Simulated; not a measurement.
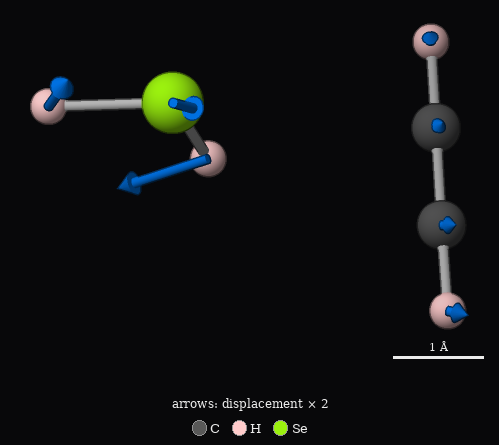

This is a relaxation of C₂H₄Se (coarse preliminary run). The starting structure is drawn; blue arrows show the displacements, magnified 2 times. The two geometries are superimposed by the best rigid fit.

The picture is a ball-and-stick view, seen at a tilt.

These are results of an electronic-structure code, RKS PBE-D4/def2-SVP, not measurements.

Input
```yaml
crystal:
  periodic: [false, false, false]
  atoms:
    - {symbol: C, position_ang: [-0.486100, -0.694600, -1.477000]}
    - {symbol: C, position_ang: [0.246300, 0.236800, -1.629900]}
    - {symbol: H, position_ang: [-1.132100, -1.514300, -1.358400]}
    - {symbol: H, position_ang: [0.896700, 1.051900, -1.757100]}
    - {symbol: Se, position_ang: [0.659100, -0.128600, 2.051500]}
    - {symbol: H, position_ang: [-0.293900, 0.340700, 1.086800]}
    - {symbol: H, position_ang: [0.109900, 0.708000, 3.083900]}
basis:
  gaussian: {orbitals: def2-SVP}
hamiltonian: {xc: pbe, dispersion: d4}
relax: {f_tol: 0.03, max_steps: 250}
```

Run as
```bash
dft run in.yaml --threads 4 --pin off --events-out ev --progress --plain --max-ram 9574MiB
```

Atoms of which element are displaced furthest, and by how much?

Answer. Hydrogen: up to 0.63 Å, against 0.35 Å for selenium.

What happened in the run?

Answer. The atom that moves furthest after the best rigid fit is H6 (0.63 Å). By element the largest moves are H 0.63 Å, Se 0.35 Å, C 0.11 Å. Some distances before and after: Se5–H7 1.438 → 1.489 Å, Se5–H6 1.435 → 1.482 Å, C1–H3 1.050 → 1.082 Å, C1–C2 1.195 → 1.221 Å. After 13 accepted moves (15 points after the start) the energy has fallen by 0.142 eV. The largest force component goes from 1.2 to 0.0077 eV/Å. The line search rejected the trial steps at points 6, 8 of the run, counted from 0. The forces were under the threshold at step 4 (counted from 0), but the run went on from there.

Limits of the set-up: the start holds two separate molecules, 2.8 Å apart at their closest, whose relative position is a soft coordinate.

The run behind this (7 atoms in its input) took 7 s (wall time) on 4 threads of Arm Neoverse V2. The host was shared, and the program was a development build.
